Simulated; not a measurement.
# Phonon sideband, S = 26.5

A model of a colour centre with displaced harmonic modes; the modes are chosen for illustration and stand for no material. The left panel shows six vibrations and how strongly an electronic transition excites each, the right one the spectrum that follows, at 4 K, 150 K and 300 K. The transition without any vibration lies at 2.664 eV (dashed).

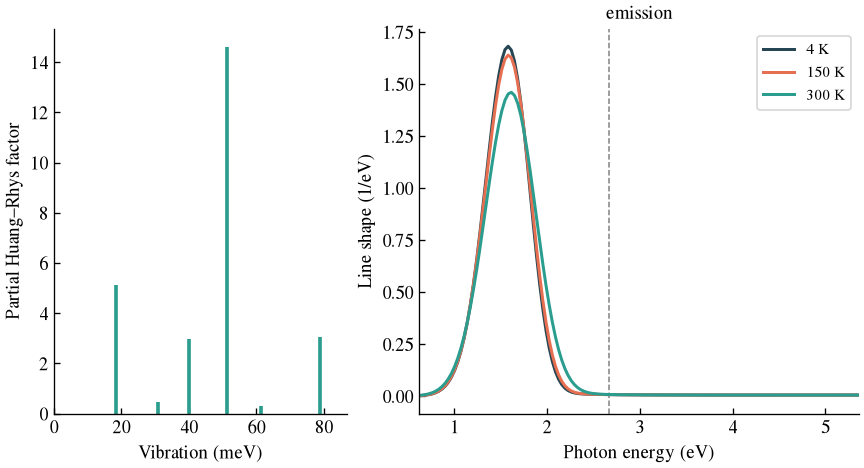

The Huang–Rhys factors add up to 26.54, the mean number of quanta that the transition leaves behind at low temperature. The mode at 51.2 meV carries the largest part of the relaxation energy, which is 1.24 eV in all. At absolute zero the zero-phonon line has a share exp(−26.54) = 3.0 × 10⁻¹² of the line shape, before the factor of the photon energy that emission and absorption add, so the spectrum is all sideband. From 4 K to 300 K the emission's width at half height goes from 510 to 612 meV.

Values given without a source come from calculations.

Run time: 0.99 s on 1 thread of Arm Neoverse N1, shared host (sum-sidebands (post-processing)).
